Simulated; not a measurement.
# Frequency calculation, with input and output: AlNH$_{3}$OF

System: AlNH$_{3}$OF.
Method: B3LYP/6-31G*, RKS.

The geometry was optimised with B3LYP/6-31G*. Figures and captions count atoms from 1; the log counts them from 0 in places.

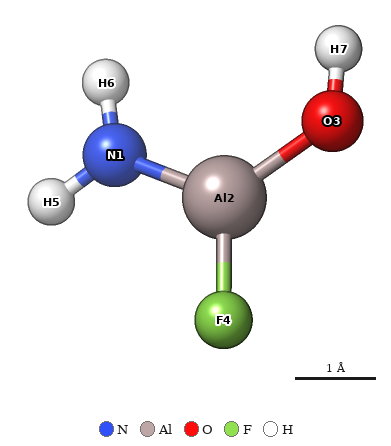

Figure 1. The structure as given in the input (ball-and-stick view, seen at a tilt; atoms are numbered from 1 in the order of the input). Sticks mark near contacts. Bond lengths as drawn: Al–F 1.65 Å, Al–N 1.77 Å, Al–O 1.71 Å, H–N 1.01 Å and H–O 0.96 Å.

Summary

- outcome: converged
- total energy: −474.209013 hartree
- basis functions: 70
- largest force: 0.001 eV/Å
- zero-point energy: 0.041526 hartree
- dipole moment: 3.56 D
- wavenumbers, lowest and highest: 201 and 3856 cm⁻¹
- hardware: 1 thread of Arm Neoverse V2, 24 GiB of memory available, shared host
- wall time: 55 s
- peak memory: 0.12 GiB

Input
```yaml
crystal:
  periodic: [false, false, false]
  atoms:
    - {symbol: "N", position_ang: [-0.565872, 0.932761, -0.531514]}
    - {symbol: Al, position_ang: [-0.136682, -0.641316, 0.154314]}
    - {symbol: O, position_ang: [1.381316, -1.025313, 0.830341]}
    - {symbol: F, position_ang: [-1.274839, -1.838753, 0.148845]}
    - {symbol: H, position_ang: [-1.473885, 1.139416, -0.928105]}
    - {symbol: H, position_ang: [0.037376, 1.742488, -0.587633]}
    - {symbol: H, position_ang: [2.093886, -0.377282, 0.867952]}
basis:
  gaussian:
    orbitals: "6-31G*"
hamiltonian:
  xc: {name: B3LYP}
phonons:
  temperatures: {t_min: 298.15, t_max: 298.15, t_step: 1}
```

Launch command:
```bash
dft run job.yaml --threads 1 --pin off --max-ram 3480MiB --events-out events.jsonl --progress --plain --runs-dir runs
```

Output
```
Functional definition: B3LYP
  name "B3LYP"
  parameter a0 = 0.2
  parameter ax = 0.72
  parameter ac = 0.81
  exchange = (1 - a0 - ax)*slater_x + ax*b88_x + a0*exact_x
  correlation = (1 - ac)*vwn_rpa_c + ac*lyp_c
700 factors; integrals over basis functions are off by at most 3.9e-4 eV
mean field evaluation 1: about -12891.3446 eV, gradient 8.4e1 eV
mean field evaluation 2: about -12871.7169 eV, gradient 1.3e2 eV
mean field evaluation 4: about -12903.8018 eV, gradient 6.5e0 eV
mean field evaluation 8: about -12903.8844 eV, gradient 1.1e-1 eV
mean field -12903.88437320 eV, -474.2090041481 hartree, gradient 2.1e-5 eV, S^2 0.000000; 0 other end points of the search recorded, 0 dependent functions left out
the calculation of the forces begins
reference -12903.88461112 eV, -474.2090128915 hartree; 20, 20 occupied and 50, 50 virtual orbitals, 700 factors
these checks for a lower state are left out or cut short: stability, starts, cluster_reference, orbital_swaps, neighbouring_geometries, increment
700 factors; integrals over basis functions are off by at most 4.0e-4 eV
mean field evaluation 16: about -12903.8841 eV, gradient 1.3e-1 eV
mean field -12903.88419243 eV, -474.2089975051 hartree, gradient 2.1e-6 eV, S^2 0.000000; 0 other end points of the search recorded, 0 dependent functions left out
[... from here on the field's lines of each further geometry are left out, up to the last ...]
the calculation of the forces begins
reference -12903.88460928 eV, -474.2090128241 hartree; 20, 20 occupied and 50, 50 virtual orbitals, 700 factors
these checks for a lower state are left out or cut short: stability, starts, cluster_reference, orbital_swaps, neighbouring_geometries, increment
700 factors; integrals over basis functions are off by at most 3.9e-4 eV
mean field -12903.88437147 eV, -474.2090040844 hartree, gradient 1.3e-6 eV, S^2 0.000000; 0 other end points of the search recorded, 0 dependent functions left out
the calculation of the forces begins
reference -12903.88460939 eV, -474.2090128278 hartree; 20, 20 occupied and 50, 50 virtual orbitals, 700 factors
Total energy: -12903.88461112 eV, -474.2090128915 hartree
Atom 0 at    -0.565872     0.932761    -0.531514 Å, force    -0.000103    -0.000101     0.000009 eV/Å
Atom 1 at    -0.136682    -0.641316     0.154314 Å, force    -0.000530     0.000041    -0.000181 eV/Å
Atom 2 at     1.381316    -1.025313     0.830341 Å, force     0.000721     0.000349     0.000109 eV/Å
Atom 3 at    -1.274839    -1.838753     0.148845 Å, force     0.000053    -0.000056     0.000035 eV/Å
Atom 4 at    -1.473885     1.139416    -0.928105 Å, force     0.000328     0.000078     0.000084 eV/Å
Atom 5 at     0.037376     1.742488    -0.587633 Å, force    -0.000071     0.000016    -0.000043 eV/Å
Atom 6 at     2.093886    -0.377282     0.867952 Å, force    -0.000396    -0.000327    -0.000013 eV/Å
Dipole moment:     0.211429     0.693315    -0.157955 e Å
Vibrations: 200.76 211.37 252.25 279.98 329.58 346.73 618.91 681.72 708.46 914.84 961.74 1610.31 3583.10 3671.73 3856.40 cm⁻¹, zero-point energy 1.129984 eV
```

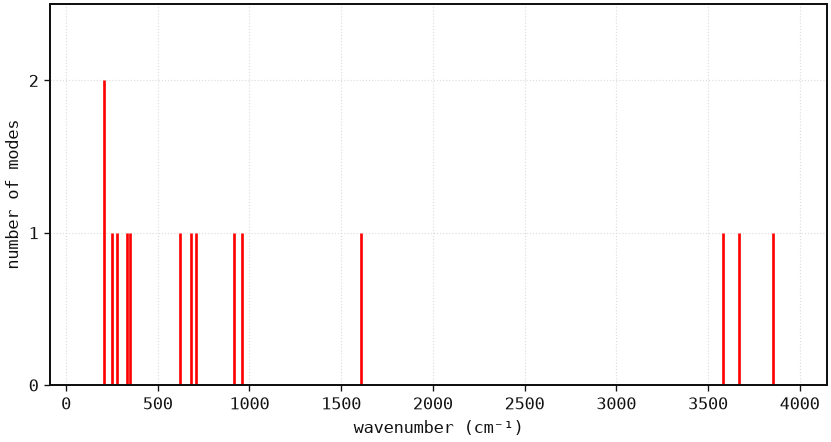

Figure 2. Harmonic vibrational wavenumbers from the force constants; neighbouring modes closer than 17 cm⁻¹ are counted in one stick. 15 modes from 201 to 3856 cm⁻¹, none imaginary.

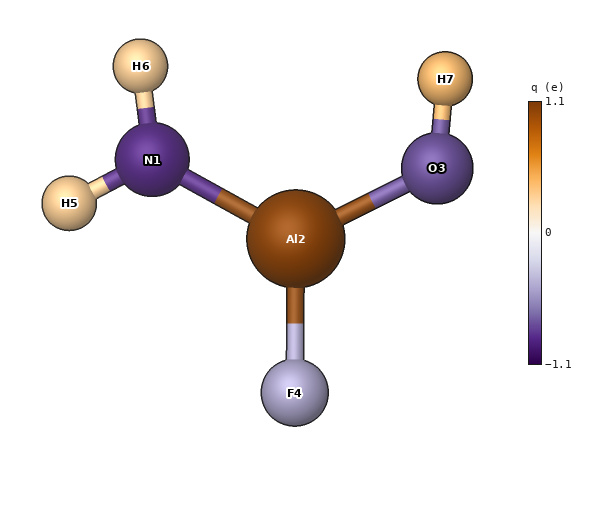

Figure 3. Mulliken charges, as the colour of each atom (ball-and-stick view, seen on its broad side; atoms are numbered from 1 in the order of the input; Mulliken charges depend strongly on the basis). By element: N −0.90, Al +1.04, O −0.75, F −0.45 and H +0.32 to +0.41 e.
